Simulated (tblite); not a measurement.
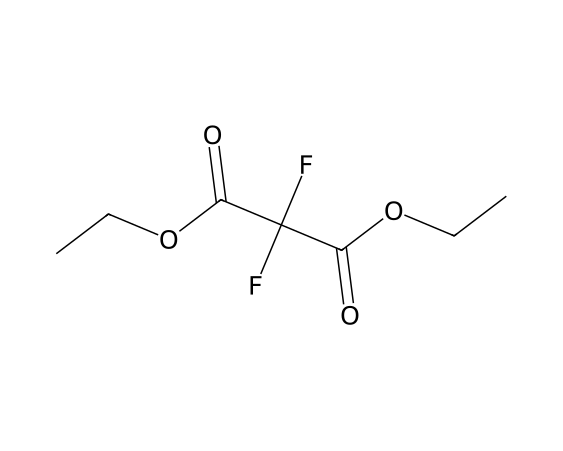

Figure made from data computed with tblite.

2D structure.

Transcribe the drawing into SMILES.

CCOC(=O)C(F)(F)C(=O)OCC

Give the formula, hydrogens included.

C7H10F2O4.

An optimisation with GFN2-xTB gave a structure of which point group?

C1. Other conformers may differ.

The GFN2-xTB harmonic vibrations run behind this (23 atoms in its input) took 1.1 s (wall time) on 2 threads of Intel Xeon Platinum 8488C, with a peak memory of 0.18 GiB. The host was shared with other jobs, which can slow a run.
